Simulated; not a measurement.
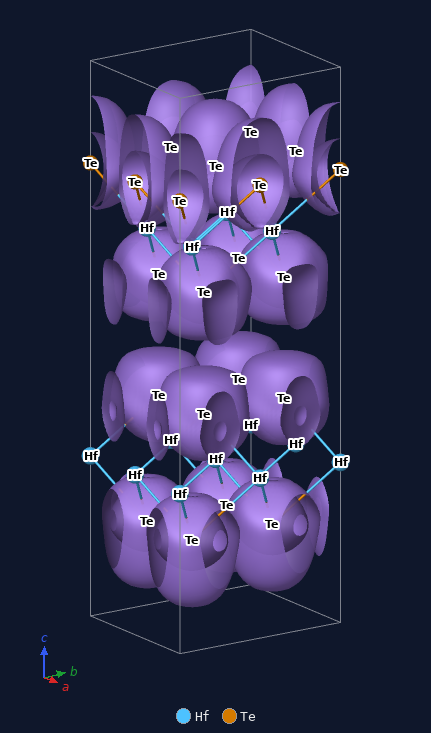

Figure. HfTe2 (slab). Isosurface of the electron localisation function at 0.6 (purple), seen slightly off an axis. Core shells and regions of very low density are left out. Sticks mark near contacts.

A point of a scan over the structure, not its minimum; PAW files of the earlier set (soft_1).

All numbers below come from an electronic-structure code, DFT PBE+D3(BJ), scalar-relativistic, plane waves, PAW.

Core electrons are frozen (PAW), and the valence fields are smoothed inside the atomic spheres.

```
CELL_PARAMETERS angstrom
3.90483 0.00000 0.00000
-1.95241 3.38168 0.00000
0.00000 0.00000 24.67998
ATOMIC_POSITIONS crystal
Hf 0.00000 0.00000 0.25506
Te 0.33333 0.66667 0.32734
Te 0.66667 0.33333 0.18233
Hf 0.66667 0.33333 0.55288
Te 0.00000 0.00000 0.62560
Te 0.33333 0.66667 0.48059
```

**Describe the localisation domains.**

The surface consists of four regions wrapped around Te (the valence shell of each), counted in one cell of 6 atoms. Counts are for one cell; the picture repeats the cell along the surface.

Values along the shortest contacts:
Hf–Te (2.87 Å): the ELF peaks at about 0.70 in the valence shell of Te, 1.3 Å from its nucleus, and is about 0.55 at the midpoint.

**Does the calculation make it a metal, or give it a gap?**

It is gapless in this calculation (a metal or semimetal).

Cost: a run of the PBE+D3(BJ) relaxation behind this (6 atoms in its input) took 39 s (wall time) on 2 threads of Intel Xeon 6975P-C (Granite Rapids), with a peak memory of 0.78 GiB. Command: `dft run input.yaml --threads 2 --pin off --max-ram 6144MiB --backend cpu --events-out ev --progress --plain --runs-dir out`. The host was shared, so the time is rough. The program was a development build.
